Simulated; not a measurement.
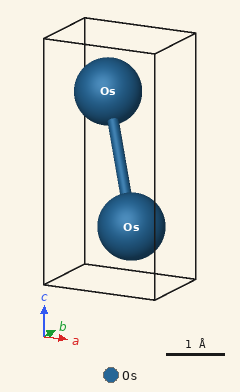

This is the input geometry for a relaxation of solid Os (built on the hcp type) (coarse preliminary run). Style: ball-and-stick. Shown: the cell of the calculation, slightly off an axis.

Theory: DFT PBE, scalar-relativistic, plane waves, PAW.

Input
```yaml
crystal:
  lattice:
    - [2.74, 0.0, 0.0]
    - [-1.37, 2.3729096064, 0.0]
    - [0.0, 0.0, 4.32646]
  atoms:
    - { symbol: Os, position: [0.3333333333, 0.6666666667, 0.75] }
    - { symbol: Os, position: [0.6666666667, 0.3333333333, 0.25] }
basis:
  ecutwfc: 600
  ecutrho_ratio: 5
kpoints:
  mp_grid: { grid: [8, 8, 6] }
hamiltonian:
  xc: pbe
scf:
  occupations: { method: gaussian, width: 0.05 }
output:
  forces: true
  stress: true
  eigenvalues: true
relax:
  f_tol: 0.03
  max_steps: 60
  cell: { stress_tol: 0.3 }
```

Q: Predict the outcome.

A: The atoms keep their places relative to the cell (all moves are under 0.005 Å). Cell: a = b 2.740 → 2.748 Å (+0.3 %), c 4.326 → 4.362 Å (+0.8 %). Volume +1.4 %. Near-neighbour distances that change, for instance: Os1–Os2 2.680 → 2.697 Å, Os1–Os1 2.740 → 2.748 Å. The space group stays P6_3/mmc (No. 194). Over 2 accepted moves (4 points after the start) the energy falls by 4.3 meV per atom. All forces vanish by symmetry, so only the cell relaxes. The pressure goes from 6.00 to −0.01 GPa. The line search rejected the trial step at point 1 of the run. At 1 point the geometry stayed and the basis and grid were re-selected for the new cell (energy shift of less than 0.05 meV per atom at most each time). The run took roughly 9 core-seconds on a shared host.

The structure at the end:

```xyz
2
Lattice="2.7484 0.0000 0.0000 -1.3742 2.3802 0.0000 0.0000 0.0000 4.3621" Properties=species:S:1:pos:R:3 pbc="T T T"
Os    0.0000    1.5868    3.2715
Os    1.3742    0.7934    1.0905
```
